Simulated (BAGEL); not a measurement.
**A workflow on C2H6 (ethane)**

Aim: the energy (HF/cc-pVDZ), then a single-point energy (NEVPT2(2,2)/cc-pVDZ), then a single-point energy (CASPT2(2,2)/cc-pVDZ) of C2H6 (ethane). 

The results are computed with BAGEL 1.2.2.

## (1) Starting point

The species is C2H6 (8 atoms), meant as a singlet with charge 0. As SMILES, `CC`. The C1–C2 distance was set to 3.493 Å, away from the relaxed value. At this shape a bond of the SMILES string is far longer than usual.

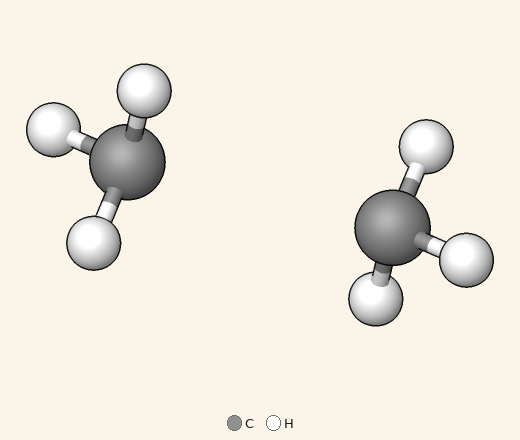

The structure, seen from a chosen angle (carbon grey, hydrogen white).

## (2) The energy at HF/cc-pVDZ (density fitting with svp-jkfit) (run 1)

Contents of hf.json:

```json
{ "bagel": [

{
  "title": "molecule",
  "basis": "cc-pvdz.json",
  "df_basis": "svp-jkfit",
  "angstrom": "false",
  "geometry": [
    { "atom": "C", "xyz": [    -2.22325334,     0.89936980,    -4.57508742 ] },
    { "atom": "C", "xyz": [     0.61756250,    -0.24982179,     1.27084082 ] },
    { "atom": "H", "xyz": [    -1.47246515,    -0.35125095,    -6.03660160 ] },
    { "atom": "H", "xyz": [    -4.26472447,     0.60098204,    -4.49288433 ] },
    { "atom": "H", "xyz": [    -1.90540140,     2.84200825,    -5.19850807 ] },
    { "atom": "H", "xyz": [    -0.13303672,     1.00079896,     2.73235500 ] },
    { "atom": "H", "xyz": [     2.65903363,     0.04837699,     1.18844876 ] },
    { "atom": "H", "xyz": [     0.29952159,    -2.19227128,     1.89445044 ] }
  ]
},

{ "title": "hf" },

{ "title": "print", "file": "orbitals.molden", "orbitals": "true" }

]}
```

The basis set cc-pVDZ is read from a file made from the Basis Set Exchange's data (not shown).

Launch:

```bash
$ BAGEL_NUM_THREADS=1 BAGEL hf.json > hf.out
```

Log:

```text
* using 1 threads per process

  ===============================================================
  ===============================================================

  *** Geometry ***

  { "atom" : "C", "xyz" : [     -2.223253,      0.899370,     -4.575087 ] },
  { "atom" : "C", "xyz" : [      0.617563,     -0.249822,      1.270841 ] },
  { "atom" : "H", "xyz" : [     -1.472465,     -0.351251,     -6.036602 ] },
[... 4 lines of this table left out ...]
  { "atom" : "H", "xyz" : [      0.299522,     -2.192271,      1.894450 ] },

  Number of auxiliary basis functions:      258

  Since a DF basis is specified, we compute 2- and 3-index integrals:
    o Being stored without compression. Storage requirement is 0.007 GB

  Number of basis functions:       58
  Number of electrons      :       18

    * METHOD: MOLECULE                             0.06

  *** RHF ***

  === Nuclear Repulsion ===
    30.4817134080

      * DIIS with orbital gradients will be used.

  === RHF iteration (cc-pvdz.json) ===
      0        -78.87774210          0.01554245           0.01
      1        -78.95702433          0.00531973           0.01
      2        -78.96566512          0.00140593           0.01
[... 7 lines of this table left out ...]
     10        -78.96655733          0.00000001           0.01
    * SCF iteration converged.

    * Permanent dipole moment:
           (    0.000005,     0.000001,     0.000016) a.u.

    * METHOD: HF                                   0.12

    * METHOD: PRINT                                0.01

  ===============================================================
```

Run time: 0.34 s. Hardware: 1 thread of Arm Neoverse V1, shared host; peak memory 0.15 GiB.

## (3) A single-point energy at NEVPT2(2,2)/cc-pVDZ (density fitting with svp-jkfit) (run 2)

Contents of calc.json:

```json
{ "bagel": [

{
  "title": "molecule",
  "basis": "cc-pvdz.json",
  "df_basis": "svp-jkfit",
  "angstrom": false,
  "geometry": [
    { "atom": "C", "xyz": [ -2.22325334,  0.89936980, -4.57508742 ] },
    { "atom": "C", "xyz": [  0.61756250, -0.24982179,  1.27084082 ] },
    { "atom": "H", "xyz": [ -1.47246515, -0.35125095, -6.03660160 ] },
    { "atom": "H", "xyz": [ -4.26472447,  0.60098204, -4.49288433 ] },
    { "atom": "H", "xyz": [ -1.90540140,  2.84200825, -5.19850807 ] },
    { "atom": "H", "xyz": [ -0.13303672,  1.00079896,  2.73235500 ] },
    { "atom": "H", "xyz": [  2.65903363,  0.04837699,  1.18844876 ] },
    { "atom": "H", "xyz": [  0.29952159, -2.19227128,  1.89445044 ] }
  ]
},
{ "title": "hf" },
{ "title": "casscf", "nstate": 1, "nact": 2, "nclosed": 8, "active": [9, 10], "maxiter": 200, "natocc": true },
{ "title": "nevpt2", "nstate": 1, "nact": 2, "nclosed": 8, "active": [9, 10], "maxiter": 200, "natocc": true, "ncore": 2 },
{ "title": "print", "file": "orbitals.molden", "orbitals": true }

]}
```

The basis set cc-pVDZ is read from a file made from the Basis Set Exchange's data (not shown).

Launch:

```bash
$ BAGEL_NUM_THREADS=1 BAGEL calc.json > calc.out
```

Log:

```text
* using 1 threads per process

  ===============================================================
  ===============================================================

  *** Geometry ***

  { "atom" : "C", "xyz" : [     -2.223253,      0.899370,     -4.575087 ] },
  { "atom" : "C", "xyz" : [      0.617563,     -0.249822,      1.270841 ] },
  { "atom" : "H", "xyz" : [     -1.472465,     -0.351251,     -6.036602 ] },
[... 4 lines of this table left out ...]
  { "atom" : "H", "xyz" : [      0.299522,     -2.192271,      1.894450 ] },

[... 23 lines left out ...]
    * SCF iteration converged.
[... 1 line left out ...]
    * Permanent dipole moment:
[... 27 lines left out ...]
    * Second-order optimization converged. *
[... 9 lines left out ...]
     * ci vector, state   0, <S^2> = 0.0000
[... 3 lines left out ...]
    * METHOD: CASSCF                               0.36

    * freezing 2 orbitals

  === DF-NEVPT2 calculation ===

    * 3-index integral transformation done
    * assembly done

      NEVPT2 correlation energy:   -0.2600643678      0.05

          (+0)     -0.1880242563
          (+0)'    -0.0111851837
          (+1)     -0.0100694117
          (+1)'    -0.0000000000
          (+2)     -0.0000896978
          (-1)     -0.0505063673
          (-1)'     0.0000000000
          (-2)     -0.0001894510

      NEVPT2 total energy:        -79.3586332546

    * METHOD: NEVPT2                               0.08

    * METHOD: PRINT                                0.01

  ===============================================================
```

Run time: 0.78 s. Hardware: 1 thread of Arm Neoverse V1, shared host; peak memory 0.15 GiB.

## (4) A single-point energy at CASPT2(2,2)/cc-pVDZ (density fitting with svp-jkfit) (run 3)

Contents of caspt2.json:

```json
{ "bagel" : [

{
  "title" : "molecule",
  "basis" : "cc-pvdz.json",
  "df_basis" : "svp-jkfit",
  "angstrom" : false,
  "geometry" : [
    { "atom" : "C", "xyz" : [ -2.22325334,  0.89936980, -4.57508742 ] },
    { "atom" : "C", "xyz" : [  0.61756250, -0.24982179,  1.27084082 ] },
    { "atom" : "H", "xyz" : [ -1.47246515, -0.35125095, -6.03660160 ] },
    { "atom" : "H", "xyz" : [ -4.26472447,  0.60098204, -4.49288433 ] },
    { "atom" : "H", "xyz" : [ -1.90540140,  2.84200825, -5.19850807 ] },
    { "atom" : "H", "xyz" : [ -0.13303672,  1.00079896,  2.73235500 ] },
    { "atom" : "H", "xyz" : [  2.65903363,  0.04837699,  1.18844876 ] },
    { "atom" : "H", "xyz" : [  0.29952159, -2.19227128,  1.89445044 ] }
  ]
},
{
  "title" : "hf"
},
{
  "title" : "casscf",
  "nstate" : 1,
  "nact" : 2,
  "nclosed" : 8,
  "active" : [9, 10],
  "maxiter" : 200,
  "natocc" : true
},
{
  "title" : "print",
  "file" : "orbitals.molden",
  "orbitals" : true
},
{
  "title" : "smith",
  "method" : "caspt2",
  "ms" : true,
  "xms" : true,
  "sssr" : true,
  "shift" : 0.2,
  "shift_imag" : true,
  "ncore" : 2
}

]}
```

The basis set cc-pVDZ is read from a file made from the Basis Set Exchange's data (not shown).

Launch:

```bash
$ BAGEL_NUM_THREADS=1 BAGEL caspt2.json > caspt2.out
```

Log:

```text
* using 1 threads per process

  ===============================================================
  ===============================================================

  *** Geometry ***

  { "atom" : "C", "xyz" : [     -2.223253,      0.899370,     -4.575087 ] },
  { "atom" : "C", "xyz" : [      0.617563,     -0.249822,      1.270841 ] },
  { "atom" : "H", "xyz" : [     -1.472465,     -0.351251,     -6.036602 ] },
[... 4 lines of this table left out ...]
  { "atom" : "H", "xyz" : [      0.299522,     -2.192271,      1.894450 ] },

[... 25 lines left out ...]
    * Permanent dipole moment:
[... 37 lines left out ...]
     * ci vector, state   0, <S^2> = 0.0000
[... 21 lines left out ...]
       #      aibj      arbs      arbi      airj      risj      airs      arst      rist         Etot      error   time
[... 7 lines left out ...]
      ------------------------------------------------------------------------------------------------------------------

    * CASPT2 energy : state  0      -79.3663466931
        w/o shift correction        -79.3647645855
        reference weight              0.9125898407

    * METHOD: SMITH                                0.14

  ===============================================================
```

It took 0.86 s on 1 thread of Arm Neoverse V1, shared host; peak memory 0.15 GiB.

## (5) Results

| quantity | value |
| --- | --- |
| run 1, HF/cc-pVDZ: total energy | -78.96656 Eh |
| run 1, HF/cc-pVDZ: dipole moment | 0.00 D |
| run 1, HF/cc-pVDZ: HOMO energy | -7.06 eV |
| run 1, HF/cc-pVDZ: LUMO energy | -0.48 eV |
| run 1, HF/cc-pVDZ: HOMO–LUMO gap | 6.58 eV |
| run 2, NEVPT2(2,2)/cc-pVDZ: total energy | -79.35863 Eh |
| run 3, CASPT2(2,2)/cc-pVDZ: total energy | -79.36635 Eh |

What this shows: One bond (run 1, HF/cc-pVDZ) is far stretched, which a spin-restricted single reference describes badly; a broken-symmetry solution may lie lower.
